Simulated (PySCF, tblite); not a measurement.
# C2H3P: protonation, NMR shifts, part 2 of 3

tblite 0.8.0 and PySCF 2.14.0. Atoms count from 0. The steps go on from the part before.

### Step 10. Harmonic vibrations (C₂H₄P+, [CH2+]C=P): PBE0-D3(BJ)/def2-SVP

Job settings and geometry (Å):

```
{"job": {"xc": "PBE0", "basis": "def2-SVP", "d3": "d3bj", "grid": 2, "kind": "hessian"}, "charge": 1, "multiplicity": 1}
C     -0.944622    -0.819250     0.258635
C     -0.033065     0.136094    -0.129118
P      1.342691     0.346791     0.906299
H     -1.844633    -1.023350    -0.335780
H     -0.196101     0.712580    -1.047326
H      1.987981     1.381438     0.154632
H     -0.807180    -1.411682     1.173333
```

The program printed:

```text
coarse grid: 6280 points
cycle   1  E = -419.1462922925  dE =  3.998e-01  |g| = 2.176e-01  |ddm| = 2.621e+00
cycle   2  E = -419.1415933500  dE =  4.699e-03  |g| = 2.510e-01  |ddm| = 6.864e-01
cycle   3  E = -419.1607332847  dE = -1.914e-02  |g| = 8.154e-02  |ddm| = 3.717e-01
cycle   4  E = -419.1628429906  dE = -2.110e-03  |g| = 1.741e-02  |ddm| = 8.777e-02
cycle   5  E = -419.1628949702  dE = -5.198e-05  |g| = 1.025e-02  |ddm| = 2.563e-02
cycle   6  E = -419.1629268144  dE = -3.184e-05  |g| = 1.241e-03  |ddm| = 1.160e-02
cycle   7  E = -419.1629272853  dE = -4.709e-07  |g| = 2.014e-04  |ddm| = 1.728e-03
final grid: 55832 points
cycle   8  E = -419.2120644351  dE = -5.873e-06  |g| = 5.297e-03  |ddm| = 1.534e-02
cycle   9  E = -419.2120455988  dE =  1.884e-05  |g| = 9.142e-03  |ddm| = 1.413e-02
cycle  10  E = -419.2120733272  dE = -2.773e-05  |g| = 5.649e-04  |ddm| = 1.002e-02
cycle  11  E = -419.2120734290  dE = -1.018e-07  |g| = 2.235e-04  |ddm| = 8.332e-04
cycle  12  E = -419.2120734420  dE = -1.299e-08  |g| = 4.601e-05  |ddm| = 2.035e-04
cycle  13  E = -419.2120734427  dE = -7.183e-10  |g| = 9.458e-06  |ddm| = 7.256e-05
cycle  14  E = -419.2120734428  dE = -2.854e-11  |g| = 1.534e-06  |ddm| = 1.267e-05
converged SCF energy = -419.2120734428

mode    cm-1
  1     256.7
  2     326.3
  3     565.1
  4     824.1
  5     897.0
  6     978.2
  7    1067.7
  8    1118.4
  9    1288.3
 10    1390.5
 11    1569.1
 12    2415.6
 13    3146.5
 14    3208.2
 15    3263.4
ZPE 133.474  H(298)-E 146.768  G(298)-E 65.488 kJ/mol  S 272.61 J/(mol K)
```

It took 42 s on 1 thread of Intel Xeon at 2.70GHz, shared host; peak memory 0.98 GiB.

Zero-point energy 133.47 kJ/mol (xTB gave 126.27).

### Step 11. Single point (C2H4P+, [CH2+]C=P): wB97X-D3(BJ)/def2-TZVP

Geometry: PBE0-D3(BJ)/def2-SVP.

The job, as its differences from that of step 10:

```diff
@@ -1,2 +1,2 @@
-{"job": {"xc": "PBE0", "basis": "def2-SVP", "d3": "d3bj", "grid": 2, "kind": "hessian"}, "charge": 1, "multiplicity": 1}
+{"job": {"kind": "sp", "xc": "wB97X", "basis": "def2-TZVP", "d3": "d3bj", "grid": 2}, "charge": 1, "multiplicity": 1}
 C     -0.944622    -0.819250     0.258635
```

The program printed:

```text
coarse grid: 6280 points
cycle   1  E = -419.6626725975  dE =  4.605e-01  |g| = 3.134e-01  |ddm| = 1.895e+00
cycle   2  E = -419.6935067311  dE = -3.083e-02  |g| = 1.715e-01  |ddm| = 4.932e-01
cycle   3  E = -419.6994359717  dE = -5.929e-03  |g| = 3.804e-02  |ddm| = 1.336e-01
cycle   4  E = -419.6999516391  dE = -5.157e-04  |g| = 2.201e-02  |ddm| = 6.357e-02
cycle   5  E = -419.7000826802  dE = -1.310e-04  |g| = 3.384e-03  |ddm| = 2.276e-02
cycle   6  E = -419.7000945194  dE = -1.184e-05  |g| = 1.540e-03  |ddm| = 7.793e-03
cycle   7  E = -419.7000966820  dE = -2.163e-06  |g| = 7.601e-04  |ddm| = 3.142e-03
final grid: 55832 points
cycle   8  E = -419.6950884528  dE = -1.796e-05  |g| = 2.265e-03  |ddm| = 2.002e-02
cycle   9  E = -419.6950892076  dE = -7.548e-07  |g| = 2.100e-03  |ddm| = 2.932e-03
cycle  10  E = -419.6950902792  dE = -1.072e-06  |g| = 2.086e-04  |ddm| = 1.431e-03
cycle  11  E = -419.6950903281  dE = -4.893e-08  |g| = 9.160e-05  |ddm| = 4.790e-04
cycle  12  E = -419.6950903368  dE = -8.684e-09  |g| = 2.974e-05  |ddm| = 2.198e-04
converged SCF energy = -419.6950903368
```

It took 3.4 s on 1 thread of Intel Xeon at 2.70GHz, shared host; peak memory 0.51 GiB.

### Step 12. Single point (C2H3P): wB97X-D3(BJ)/def2-TZVP in cyclohexane

Geometry: PBE0-D3(BJ)/def2-SVP.

Job settings and geometry (Å):

```
{"job": {"kind": "sp", "xc": "wB97X", "basis": "def2-TZVP", "d3": "d3bj", "grid": 2, "solvent": "cyclohexane"}, "charge": 0, "multiplicity": 1}
C     -0.551302    -0.580627     0.027732
C     -0.374685     0.708086     0.040745
P      1.093704    -0.156578     0.736839
H     -1.244550    -1.385355    -0.213400
H     -0.824618     1.675017    -0.180580
H      1.910087    -0.255847    -0.454677
```

The program printed:

```text
final grid: 50464 points
cycle   1  E = -419.3744031750  dE = -7.824e-05  |g| = 4.072e-03  |ddm| = 3.917e-02
cycle   2  E = -419.3744107137  dE = -7.539e-06  |g| = 2.203e-03  |ddm| = 1.199e-02
cycle   3  E = -419.3744121800  dE = -1.466e-06  |g| = 6.737e-04  |ddm| = 3.468e-03
cycle   4  E = -419.3744124881  dE = -3.081e-07  |g| = 2.159e-04  |ddm| = 3.038e-03
cycle   5  E = -419.3744125147  dE = -2.659e-08  |g| = 7.323e-05  |ddm| = 8.640e-04
cycle   6  E = -419.3744125177  dE = -2.951e-09  |g| = 1.607e-05  |ddm| = 2.937e-04
converged SCF energy = -419.3744125177
```

It took 2.7 s on 1 thread of Intel Xeon at 2.70GHz, shared host; peak memory 0.48 GiB.

### Step 13. Single point (C₂H₄P+, [CH2+]C=P): wB97X-D3(BJ)/def2-TZVP in cyclohexane

Geometry: PBE0-D3(BJ)/def2-SVP.

Job settings and geometry (Å):

```
{"job": {"kind": "sp", "xc": "wB97X", "basis": "def2-TZVP", "d3": "d3bj", "grid": 2, "solvent": "cyclohexane"}, "charge": 1, "multiplicity": 1}
C     -0.944622    -0.819250     0.258635
C     -0.033065     0.136094    -0.129118
P      1.342691     0.346791     0.906299
H     -1.844633    -1.023350    -0.335780
H     -0.196101     0.712580    -1.047326
H      1.987981     1.381438     0.154632
H     -0.807180    -1.411682     1.173333
```

The program printed:

```text
final grid: 55832 points
cycle   1  E = -419.7456829477  dE = -6.050e-05  |g| = 4.476e-03  |ddm| = 6.398e-02
cycle   2  E = -419.7456875930  dE = -4.645e-06  |g| = 2.935e-03  |ddm| = 1.521e-02
cycle   3  E = -419.7456899254  dE = -2.332e-06  |g| = 7.521e-04  |ddm| = 3.106e-03
cycle   4  E = -419.7456902012  dE = -2.758e-07  |g| = 2.300e-04  |ddm| = 2.359e-03
cycle   5  E = -419.7456902435  dE = -4.228e-08  |g| = 8.262e-05  |ddm| = 7.828e-04
cycle   6  E = -419.7456902508  dE = -7.371e-09  |g| = 3.608e-05  |ddm| = 1.976e-04
converged SCF energy = -419.7456902508
```

Wall time 3.3 s (1 thread of Intel Xeon at 2.70GHz, shared host); peak memory 0.53 GiB.

### Step 14. Geometry optimisation with GFN2-xTB

This step treats C₂H₄P+, `C1=C[PH2+]1`.

Job settings and geometry (Å):

```
{"job": {"kind": "relax", "xc": "GFN2-xTB", "basis": "xTB"}, "charge": 1, "multiplicity": 1}
C     -0.535100    -0.586700     0.022500
C     -0.385400     0.716700     0.017700
P      1.111200    -0.164200     0.740000
H     -1.247000    -1.370700    -0.234000
H     -0.827800     1.671200    -0.169200
H      1.899100    -0.257600    -0.463500
H      1.637500     1.059900     1.172100
```

The program printed:

```text
step      E/eV     max force
  0    -224.24646    2.511
  1    -224.38861    2.173
  2    -224.51087    1.161
  3    -224.56351    0.894
  4    -224.70655    0.687
  5    -224.72652    0.546
  6    -224.79542    0.885
  7    -224.82843    0.984
  8    -224.85857    0.545
  9    -224.86501    0.165
 10    -224.86743    0.150
 11    -224.87009    0.226
 12    -224.87324    0.243
 13    -224.87603    0.199
 14    -224.87777    0.122
 15    -224.87889    0.127
 16    -224.88017    0.185
 17    -224.88275    0.272
 18    -224.88740    0.342
 19    -224.89270    0.263
 20    -224.89653    0.215
 21    -224.89940    0.176
 22    -224.90147    0.186
 23    -224.90684    0.282
 24    -224.91256    0.313
 25    -224.91765    0.251
 26    -224.92130    0.253
 27    -224.92388    0.221
 28    -224.92725    0.227
 29    -224.93265    0.199
 30    -224.94081    0.166
 31    -224.94344    0.158
 32    -224.94469    0.132
 33    -224.94526    0.079
 34    -224.94586    0.083
 35    -224.94671    0.090
 36    -224.94761    0.100
 37    -224.94856    0.097
 38    -224.94976    0.134
 39    -224.95226    0.225
 40    -224.90803    2.210
 41    -224.95469    0.487
 42    -224.95694    0.231
 43    -224.96655    0.232
 44    -224.94594    1.741
 45    -224.98003    0.353
 46    -224.99191    0.407
 47    -224.94773    1.936
 48    -225.00987    0.507
 49    -225.01934    0.566
 50    -225.00038    1.491
 51    -225.03685    0.584
 52    -225.04357    0.507
 53    -225.05458    0.764
 54    -225.06354    0.304
 55    -225.06634    0.216
 56    -225.06912    0.127
 57    -225.07096    0.142
 58    -225.07201    0.119
 59    -225.07295    0.096
 60    -225.07377    0.069
 61    -225.07433    0.062
 62    -225.07468    0.068
 63    -225.07497    0.054
 64    -225.07523    0.039
 65    -225.07538    0.038
 66    -225.07544    0.032
 67    -225.07546    0.017
 68    -225.07547    0.007
```

Step by step: (not every step is listed)

```tsv
step	energy from step 0 (eV)	largest force (eV/Å)
0	0.0000	2.5110
1	-0.1421	2.1728
2	-0.2644	1.1614
3	-0.3170	0.8945
4	-0.4601	0.6870
5	-0.4801	0.5464
6	-0.5490	0.8846
7	-0.5820	0.9844
8	-0.6121	0.5450
13	-0.6296	0.1992
18	-0.6409	0.3421
23	-0.6604	0.2822
28	-0.6808	0.2274
33	-0.6988	0.0791
38	-0.7033	0.1342
43	-0.7201	0.2318
48	-0.7634	0.5070
53	-0.8081	0.7638
58	-0.8255	0.1186
63	-0.8285	0.0545
64	-0.8288	0.0394
65	-0.8289	0.0380
66	-0.8290	0.0317
67	-0.8290	0.0173
68	-0.8290	0.0067
```

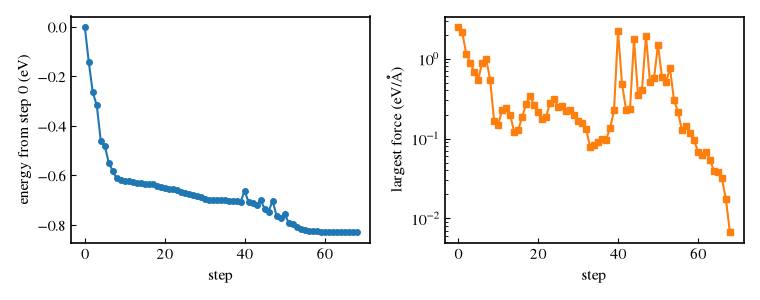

Energy and largest force along the relaxation.

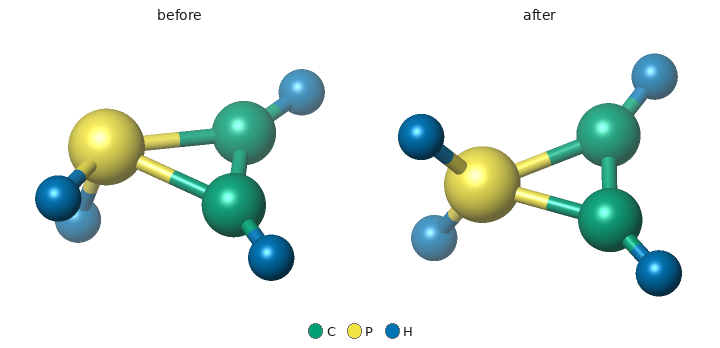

Before and after, at one scale.

Close pairs (by a distance rule), those that changed most:

```tsv
bond	before (Å)	after (Å)	change (Å)
C1–P2	1.881	1.783	-0.098
C0–P2	1.845	1.783	-0.062
P2–H5	1.441	1.380	-0.062
P2–H6	1.401	1.380	-0.021
C0–H3	1.090	1.072	-0.018
C0–C1	1.312	1.328	+0.016
C1–H4	1.069	1.072	+0.004
```

The next job starts from the end point, and lists it.

### Step 15. Infrared spectrum with GFN2-xTB

Job settings and geometry (Å):

```
{"job": {"kind": "ir", "xc": "GFN2-xTB", "basis": "xTB"}, "charge": 1, "multiplicity": 1}
C     -0.516638    -0.491011     0.114394
C     -0.439644     0.805453    -0.162068
P      1.126730     0.147535     0.377547
H     -1.165798    -1.343523     0.147859
H     -0.987934     1.665129    -0.493979
H      2.096764    -0.113335    -0.568506
H      1.538917     0.398294     1.670346
```

The program printed:

```text
mode    cm-1     km/mol
  1     312.7     27.69
  2     591.0      0.00
  3     625.3     12.21
  4     737.3      0.09
  5     750.8      2.09
  6     755.9    108.55
  7     805.7     14.29
  8     878.3      7.14
  9     918.1     12.17
 10     953.6     42.49
 11    1610.0      2.72
 12    2300.2      3.91
 13    2386.8      3.88
 14    3117.2     79.19
 15    3143.2     53.92
ZPE 118.945  H(298)-E 132.100  G(298)-E 53.733 kJ/mol  S 262.85 J/(mol K)
```

The strongest bands and the atoms that carry them (share of the mass-weighted mode):

```tsv
cm⁻¹	km/mol	atoms
313	27.7	H5 44 %, H6 44 %
625	12.2	H5 43 %, H6 43 %
756	108.5	H4 44 %, H3 40 %
806	14.3	P2 42 %, C1 22 %, C0 22 %
918	12.2	H6 31 %, H5 31 %, H3 14 %, H4 14 %
954	42.5	H4 27 %, H3 26 %, C1 23 %, C0 22 %
3117	79.2	H4 51 %, H3 42 %
3143	53.9	H3 49 %, H4 40 %
```

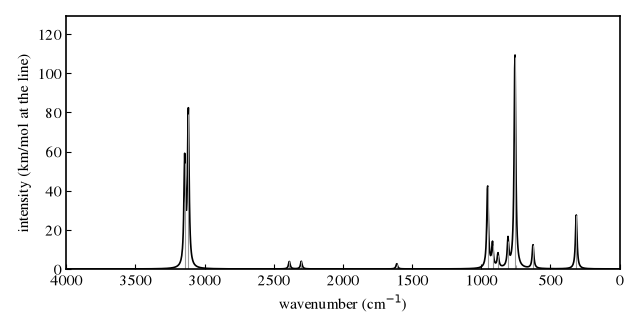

The infrared spectrum from these modes, unscaled. Lines are broadened to a width of 14 cm⁻¹ (Lorentzian).

### Step 16. Relaxing the molecule at PBE0-D3(BJ)/def2-SVP

This step treats C₂H₄P+, `C1=C[PH2+]1`.

The job, as its differences from that of step 15:

```diff
@@ -1,2 +1,2 @@
-{"job": {"kind": "ir", "xc": "GFN2-xTB", "basis": "xTB"}, "charge": 1, "multiplicity": 1}
+{"job": {"xc": "PBE0", "basis": "def2-SVP", "d3": "d3bj", "grid": 1, "kind": "geom"}, "charge": 1, "multiplicity": 1}
 C     -0.516638    -0.491011     0.114394
```

The program printed:

```text
step   0  E = -419.21519468  max force = 0.039176
step   1  E = -419.20891657  max force = 0.030816
step   2  E = -419.21561173  max force = 0.014535
step   3  E = -419.21747410  max force = 0.006739
step   4  E = -419.21748292  max force = 0.007273
step   5  E = -419.21786046  max force = 0.002478
step   6  E = -419.21776081  max force = 0.004205
step   7  E = -419.21789041  max force = 0.001524
step   8  E = -419.21790896  max force = 0.000225
step   9  E = -419.21790903  max force = 0.000058
optimisation converged
```

It took 15 s on 1 thread of Intel Xeon at 2.70GHz, shared host.

Step by step: (the energy doesn't fall at every step)

```tsv
step	energy from step 0 (eV)	largest force component (eV/Å)
0	0.0000	2.0145
1	0.1708	1.5846
2	-0.0113	0.7474
3	-0.0620	0.3465
4	-0.0623	0.3740
5	-0.0725	0.1274
6	-0.0698	0.2162
7	-0.0734	0.0784
8	-0.0739	0.0116
9	-0.0739	0.0030
```

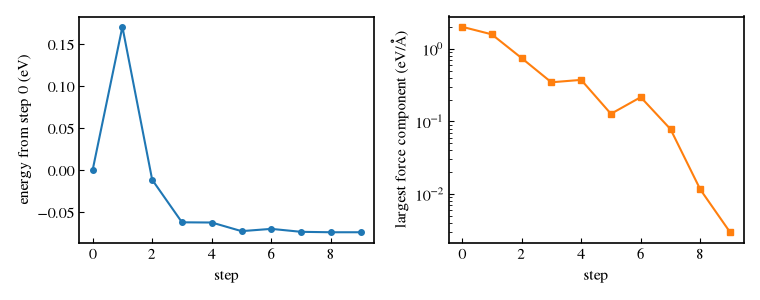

Energy and force, step by step.

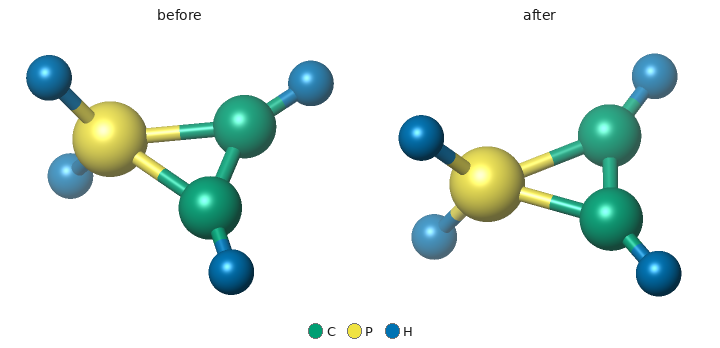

The geometry before (left) and after (right).

Distances of close pairs at the start and the end, largest changes first:

```tsv
bond	before (Å)	after (Å)	change (Å)
P2–H5	1.380	1.409	+0.029
P2–H6	1.380	1.409	+0.029
C1–P2	1.783	1.755	-0.028
C0–P2	1.783	1.755	-0.028
C0–H3	1.072	1.093	+0.021
C1–H4	1.072	1.093	+0.021
C0–C1	1.328	1.319	-0.008
```

The next job starts from the end point, and lists it.

```tsv
at the end point	value
point group (found at 0.08 Å tolerance)	C2v
rotational constants (GHz, main isotopes)	27.841, 10.590, 8.373
```

### Step 17. Harmonic vibrations (C₂H₄P+, C1=C[PH2+]1): PBE0-D3(BJ)/def2-SVP

Job settings and geometry (Å):

```
{"job": {"xc": "PBE0", "basis": "def2-SVP", "d3": "d3bj", "grid": 2, "kind": "hessian"}, "charge": 1, "multiplicity": 1}
C     -0.251276    -0.715501     0.189580
C     -0.641645     0.491519    -0.173319
P      1.040186     0.464922     0.327543
H     -0.540520    -1.761613     0.319198
H     -1.467847     1.105098    -0.541807
H      2.081628     0.517522    -0.619539
H      1.433457     0.968896     1.582821
```

The program printed:

```text
coarse grid: 6280 points
cycle   1  E = -419.1529854856  dE =  7.276e-01  |g| = 2.216e-01  |ddm| = 2.682e+00
cycle   2  E = -419.1534413877  dE = -4.559e-04  |g| = 2.228e-01  |ddm| = 5.379e-01
cycle   3  E = -419.1680920138  dE = -1.465e-02  |g| = 4.442e-02  |ddm| = 3.173e-01
cycle   4  E = -419.1686733194  dE = -5.813e-04  |g| = 1.135e-02  |ddm| = 5.892e-02
cycle   5  E = -419.1687102446  dE = -3.693e-05  |g| = 1.395e-03  |ddm| = 1.478e-02
cycle   6  E = -419.1687107654  dE = -5.207e-07  |g| = 1.304e-04  |ddm| = 1.687e-03
final grid: 55832 points
cycle   7  E = -419.2178888107  dE = -5.953e-06  |g| = 4.974e-03  |ddm| = 1.565e-02
cycle   8  E = -419.2178826066  dE =  6.204e-06  |g| = 6.650e-03  |ddm| = 1.251e-02
cycle   9  E = -419.2178960033  dE = -1.340e-05  |g| = 2.148e-04  |ddm| = 7.847e-03
cycle  10  E = -419.2178960214  dE = -1.810e-08  |g| = 3.664e-05  |ddm| = 4.167e-04
cycle  11  E = -419.2178960217  dE = -2.598e-10  |g| = 2.163e-05  |ddm| = 5.149e-05
cycle  12  E = -419.2178960218  dE = -1.063e-10  |g| = 9.511e-06  |ddm| = 2.542e-05
cycle  13  E = -419.2178960218  dE = -2.592e-11  |g| = 3.906e-07  |ddm| = 8.779e-06
converged SCF energy = -419.2178960218

mode    cm-1
  1     618.8
  2     672.8
  3     683.4
  4     783.7
  5     816.9
  6     826.1
  7     923.8
  8     930.8
  9    1067.3
 10    1110.0
 11    1656.8
 12    2510.6
 13    2562.3
 14    3254.5
 15    3291.9
ZPE 129.853  H(298)-E 141.801  G(298)-E 65.378 kJ/mol  S 256.32 J/(mol K)
```

It took 45 s on 1 thread of Intel Xeon at 2.70GHz, shared host; peak memory 0.99 GiB.

Zero-point energy 129.85 kJ/mol (xTB gave 118.94).

### Step 18. Single point (C2H4P+, C1=C[PH2+]1): wB97X-D3(BJ)/def2-TZVP

Geometry: PBE0-D3(BJ)/def2-SVP.

The job, as its differences from that of step 17:

```diff
@@ -1,2 +1,2 @@
-{"job": {"xc": "PBE0", "basis": "def2-SVP", "d3": "d3bj", "grid": 2, "kind": "hessian"}, "charge": 1, "multiplicity": 1}
+{"job": {"kind": "sp", "xc": "wB97X", "basis": "def2-TZVP", "d3": "d3bj", "grid": 2}, "charge": 1, "multiplicity": 1}
 C     -0.251276    -0.715501     0.189580
```

The program printed:

```text
coarse grid: 6280 points
cycle   1  E = -419.6753888433  dE =  8.648e-01  |g| = 3.100e-01  |ddm| = 2.024e+00
cycle   2  E = -419.7062836655  dE = -3.089e-02  |g| = 1.476e-01  |ddm| = 4.888e-01
cycle   3  E = -419.7105610708  dE = -4.277e-03  |g| = 2.707e-02  |ddm| = 1.634e-01
cycle   4  E = -419.7107846067  dE = -2.235e-04  |g| = 4.713e-03  |ddm| = 6.858e-02
cycle   5  E = -419.7107971291  dE = -1.252e-05  |g| = 2.083e-03  |ddm| = 1.544e-02
cycle   6  E = -419.7107987329  dE = -1.604e-06  |g| = 7.470e-04  |ddm| = 3.627e-03
final grid: 55832 points
cycle   7  E = -419.7060770839  dE = -1.604e-05  |g| = 1.516e-03  |ddm| = 2.112e-02
cycle   8  E = -419.7060774871  dE = -4.032e-07  |g| = 1.033e-03  |ddm| = 2.121e-03
cycle   9  E = -419.7060777162  dE = -2.291e-07  |g| = 1.369e-04  |ddm| = 8.171e-04
cycle  10  E = -419.7060777259  dE = -9.750e-09  |g| = 4.965e-05  |ddm| = 2.038e-04
converged SCF energy = -419.7060777259
```

Wall time 4.1 s (1 thread of Intel Xeon at 2.70GHz, shared host); peak memory 0.51 GiB.

### Step 19. Single point (C₂H₄P+, C1=C[PH2+]1): wB97X-D3(BJ)/def2-TZVP in cyclohexane

Geometry: PBE0-D3(BJ)/def2-SVP.

The job, as its differences from that of step 18:

```diff
@@ -1,2 +1,2 @@
-{"job": {"kind": "sp", "xc": "wB97X", "basis": "def2-TZVP", "d3": "d3bj", "grid": 2}, "charge": 1, "multiplicity": 1}
+{"job": {"kind": "sp", "xc": "wB97X", "basis": "def2-TZVP", "d3": "d3bj", "grid": 2, "solvent": "cyclohexane"}, "charge": 1, "multiplicity": 1}
 C     -0.251276    -0.715501     0.189580
```

The program printed:

```text
final grid: 55832 points
cycle   1  E = -419.7574680694  dE = -7.617e-05  |g| = 6.042e-03  |ddm| = 7.950e-02
cycle   2  E = -419.7574747864  dE = -6.717e-06  |g| = 4.282e-03  |ddm| = 1.790e-02
cycle   3  E = -419.7574792775  dE = -4.491e-06  |g| = 4.943e-04  |ddm| = 3.613e-03
cycle   4  E = -419.7574794087  dE = -1.312e-07  |g| = 1.497e-04  |ddm| = 2.009e-03
cycle   5  E = -419.7574794205  dE = -1.184e-08  |g| = 4.645e-05  |ddm| = 3.980e-04
cycle   6  E = -419.7574794215  dE = -9.659e-10  |g| = 1.172e-05  |ddm| = 7.554e-05
converged SCF energy = -419.7574794215
```

It took 4 s on 1 thread of Intel Xeon at 2.70GHz, shared host; peak memory 0.53 GiB.

### Step 20. Protonation: wB97X-D3(BJ)/def2-TZVP

This step combines the energies above: geometries from PBE0-D3(BJ)/def2-SVP, zero-point and thermal terms from PBE0-D3(BJ)/def2-SVP.

Job settings and geometry (Å):

```
{"job": {"kind": "pa", "geom": {"xc": "PBE0", "basis": "def2-SVP", "d3": "d3bj", "grid": 1}, "hess": 1, "level": {"xc": "wB97X", "basis": "def2-TZVP", "d3": "d3bj", "solvents": ["cyclohexane"]}}, "charge": 0, "multiplicity": 1}
C     -0.551302    -0.580627     0.027732
C     -0.374685     0.708086     0.040745
P      1.093704    -0.156578     0.736839
H     -1.244550    -1.385355    -0.213400
H     -0.824618     1.675017    -0.180580
H      1.910087    -0.255847    -0.454677
```

Output (the driver's rows laid out field by field):

```text
protonation site by site, wB97X-D3(BJ)/def2-TZVP // PBE0-D3(BJ)/def2-SVP

row 1
  formula                 C2H4P
  charge                  1
  multiplicity            1
  smiles                  [CH2+]C=P
  kept                    no
  pieces                  1
  point_group             Cs
  atom                    0
  element                 C
  bonds                   0 1; 0 3; 0 6; 1 2; 1 4; 2 5
  electronic              845.55
  enthalpy                818.97
  free_energy             790.15
  solution                cyclohexane 919.39
  share_gas               8.442e-06
  share_solution          cyclohexane 3.604e-06

row 2
  formula                 C2H4P
  charge                  1
  multiplicity            1
  smiles                  C1=C[PH2+]1
  kept                    yes
  pieces                  1
  point_group             C2v
  atom                    2
  element                 P
  electronic              874.4
  enthalpy                852.79
  free_energy             819.11
  solution                cyclohexane 950.46
  share_gas               1.0
  share_solution          cyclohexane 1.0
```

Run time: 2.9 min. Hardware: 1 thread of Intel Xeon at 2.70GHz, shared host; peak memory 0.53 GiB.

Energy given off on adding a proton (kJ/mol, gas phase, 298 K for the thermal columns):

```tsv
site	product	electronic	enthalpy	free energy
C0	[CH2+]C=P (rearranged)	845.5	819.0	790.1
P2	C1=C[PH2+]1	874.4	852.8	819.1
```

Free energies in a continuum (kJ/mol, same sign; the bare proton is left unsolvated, so these are no solution acidities or basicities): cyclohexane: C0 919.4, P2 950.5.

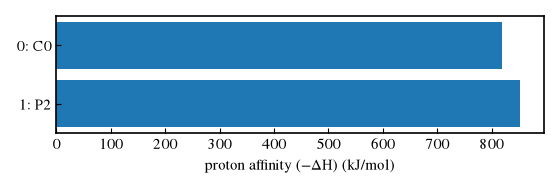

Energy given off on adding a proton, as enthalpies.

(Part 2 of 3 ends here.)
